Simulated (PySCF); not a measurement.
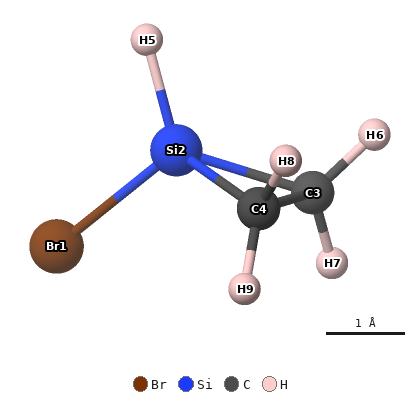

Figure 1. The structure as given in the input (ball-and-stick view, seen at a tilt; atoms are numbered from 1 in the order of the input). Bond lengths as drawn: Br–Si 2.21 Å, C–C 1.55 Å, C–H 1.10 Å, C–Si 1.85 Å and H–Si 1.48 Å.

# What a change does: excited-state calculation on C$_{2}$H$_{5}$BrSi

System: C$_{2}$H$_{5}$BrSi.
Method of the first run: TDDFT B3LYP/def2-SVPD, vertical, gas phase, core orbitals frozen in the response (PySCF 2.14.0).

The geometry comes from this level: PBE0-D3(BJ)/def2-SVP. Text and figures count atoms from 1; the logs count them from 0 in places.

### The input, the first run
```
{"job": {"kind": "uv", "xc": "B3LYP", "basis": "def2-SVPD", "ip": true}, "charge": 0, "multiplicity": 1}
Br     2.284679     1.363609    -1.080703
Si     0.815362     0.563618     0.368631
C     -0.089358    -0.992560    -0.038950
C     -0.930770     0.306362    -0.171403
H      1.162681     0.932411     1.759167
H     -0.368764    -1.683835     0.764424
H      0.145662    -1.512024    -0.974571
H     -1.745368     0.445130     0.548838
H     -1.219646     0.593526    -1.188601
```

The first line tells a small driver script what to run in PySCF; the rest is the geometry in Å.

Launched with:
```bash
OMP_NUM_THREADS=1 python <driver script> task.json out
```

Hardware: 1 CPU thread, shared host.

### Output (the first run)
```
coarse grid: 36464 points
cycle   1  E = -2942.4175158589  dE = -7.292e-01  |g| = 4.341e-01  |ddm| = 3.836e+00
cycle   2  E = -2942.3419697436  dE =  7.555e-02  |g| = 6.517e-01  |ddm| = 1.298e+00
cycle   3  E = -2942.4680550852  dE = -1.261e-01  |g| = 5.637e-02  |ddm| = 8.137e-01
cycle   4  E = -2942.4690061293  dE = -9.510e-04  |g| = 1.945e-02  |ddm| = 1.233e-01
cycle   5  E = -2942.4691091555  dE = -1.030e-04  |g| = 7.669e-03  |ddm| = 3.663e-02
cycle   6  E = -2942.4691210072  dE = -1.185e-05  |g| = 8.718e-04  |ddm| = 1.078e-02
cycle   7  E = -2942.4691212242  dE = -2.170e-07  |g| = 2.198e-04  |ddm| = 1.534e-03
final grid: 74280 points
cycle   8  E = -2942.4690484604  dE = -4.515e-08  |g| = 2.447e-04  |ddm| = 4.392e-03
cycle   9  E = -2942.4690484490  dE =  1.148e-08  |g| = 3.043e-04  |ddm| = 8.854e-04
cycle  10  E = -2942.4690484795  dE = -3.058e-08  |g| = 3.624e-05  |ddm| = 4.851e-04
cycle  11  E = -2942.4690484798  dE = -2.738e-10  |g| = 6.015e-06  |ddm| = 4.212e-05
converged SCF energy = -2942.4690484798

Static polarisability (au): isotropic 72.444, principal 61.242 65.941 90.150

Singlet excitations
state   eV       nm        f      main configurations
  1   5.2656    235.5   0.00191   H->L 0.99
  2   6.2519    198.3   0.07223   H->L+1 0.75, H-1->L 0.22
  3   6.3232    196.1   0.00673   H->L+2 0.96
  4   6.5042    190.6   0.00377   H->L+3 0.95
  5   6.5976    187.9   0.11635   H-1->L 0.74, H->L+1 0.18
  6   6.8920    179.9   0.00028   H->L+4 0.93
  7   7.1597    173.2   0.00368   H-1->L+1 0.51, H-2->L 0.47
  8   7.2067    172.0   0.00497   H-2->L 0.50, H-1->L+1 0.45
  9   7.3501    168.7   0.00159   H->L+5 0.61, H-3->L 0.34
 10   7.4722    165.9   0.04936   H-3->L 0.53, H->L+5 0.25, H-1->L+2 0.12

Triplet excitations (Tamm-Dancoff, eV): 4.7924 5.1894 6.0828 6.1186
Vertical ionisation energy (delta-SCF) = 9.0260 eV
```

The second run used a changed input.

### The two runs side by side

| quantity | the first run | the second run |
| --- | --- | --- |
| outcome | converged | converged |
| total energy (hartree) | −2942.469048 | −2941.926186 |
| HOMO (eV) | −6.82 | −9.66 |
| LUMO (eV) | −0.54 | 1.72 |
| dipole moment (D) | 1.34 | 1.38 |
| lowest excitation (eV) | 5.27 | 5.99 |
| SCF iterations | 11 | 11 |
| strongest computed line (eV) | 6.60 | 7.28 |
| basis functions | 145 | 145 |
| wall time (shared host) | 42 s | 59 s |

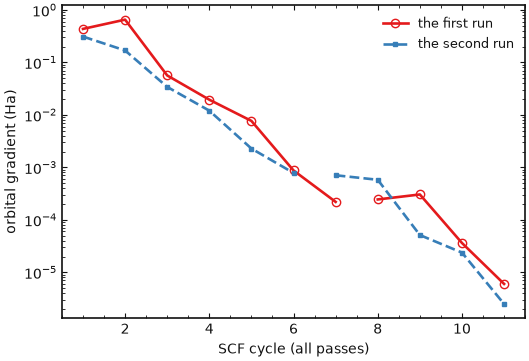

Figure 2. Convergence of the two runs: orbital gradient against the SCF cycle. A break in a curve parts two SCF passes (coarse and final grid). The first run takes 11 cycles in all, and the second run takes 11.

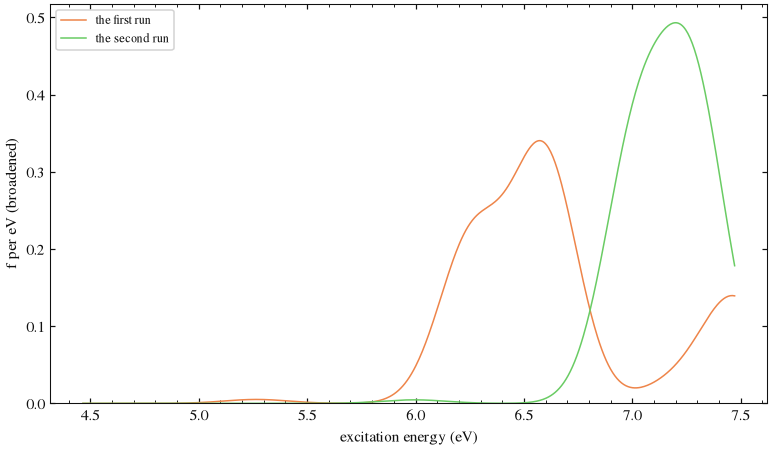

Figure 3. Absorption of the two runs from their computed states, each broadened by a Gaussian of 0.35 eV full width; the range ends where the shorter list of states ends.

Which change of the input explains these differences?

The change (lines with − go, lines with + come):
```diff
-"xc": "B3LYP"
+"xc": "LC-wPBE"
```

The total energies belong to different methods, so their difference says nothing on which is more stable or more accurate. The HOMO goes from −6.82 to −9.66 eV. The LUMO goes from −0.54 to 1.72 eV. The dipole moment goes from 1.34 to 1.38 D. The lowest excitation goes from 5.27 to 5.99 eV. The strongest computed line goes from 6.60 to 7.28 eV (the strongest in each run, whichever transition that is). The functional changes from B3LYP to LC-wPBE. The number of SCF iterations is the same.

### Output (the second run)
```
coarse grid: 36464 points
cycle   1  E = -2941.8956232831  dE = -6.025e-01  |g| = 3.103e-01  |ddm| = 3.624e+00
cycle   2  E = -2941.9180244468  dE = -2.240e-02  |g| = 1.687e-01  |ddm| = 7.042e-01
cycle   3  E = -2941.9258341395  dE = -7.810e-03  |g| = 3.407e-02  |ddm| = 2.811e-01
cycle   4  E = -2941.9262182618  dE = -3.841e-04  |g| = 1.202e-02  |ddm| = 7.023e-02
cycle   5  E = -2941.9262591412  dE = -4.088e-05  |g| = 2.281e-03  |ddm| = 2.117e-02
cycle   6  E = -2941.9262614792  dE = -2.338e-06  |g| = 7.822e-04  |ddm| = 6.203e-03
final grid: 74280 points
cycle   7  E = -2941.9261860525  dE = -2.830e-07  |g| = 7.068e-04  |ddm| = 3.867e-03
cycle   8  E = -2941.9261861219  dE = -6.941e-08  |g| = 5.799e-04  |ddm| = 1.441e-03
cycle   9  E = -2941.9261862007  dE = -7.883e-08  |g| = 5.131e-05  |ddm| = 6.372e-04
cycle  10  E = -2941.9261862037  dE = -2.960e-09  |g| = 2.375e-05  |ddm| = 1.878e-04
cycle  11  E = -2941.9261862040  dE = -3.142e-10  |g| = 2.496e-06  |ddm| = 6.543e-05
converged SCF energy = -2941.9261862040

Static polarisability (au): isotropic 69.271, principal 58.868 63.309 85.635

Singlet excitations
state   eV       nm        f      main configurations
  1   5.9939    206.9   0.00172   H->L 0.71, H->L+4 0.09, H->L+2 0.08
  2   7.0151    176.7   0.11927   H->L+1 0.69, H-1->L 0.17
  3   7.2752    170.4   0.13782   H-1->L 0.56, H->L+1 0.19
  4   7.3051    169.7   0.00265   H->L+2 0.61, H->L+7 0.10, H->L+4 0.10
  5   7.3533    168.6   0.00919   H->L+3 0.48, H->L+7 0.19
  6   7.8600    157.7   0.00097   H->L+6 0.47, H-1->L+1 0.21, H->L+2 0.10
  7   7.9256    156.4   0.00473   H-2->L 0.56, H-1->L+1 0.10, H->L+4 0.09
  8   8.1609    151.9   0.00109   H-1->L+1 0.44, H-2->L 0.14, H->L+6 0.12
  9   8.3632    148.2   0.00976   H->L+5 0.40, H->L+8 0.34
 10   8.3790    148.0   0.04882   H-3->L 0.57

Triplet excitations (Tamm-Dancoff, eV): 5.3718 5.5234 6.6563 6.6701
Vertical ionisation energy (delta-SCF) = 9.2993 eV
```

For both runs: Spin–orbit coupling is left out, which matters for the heavy atoms.

Hardware for the timed runs behind this: one thread of Arm Neoverse N1. The machines were shared with other jobs.
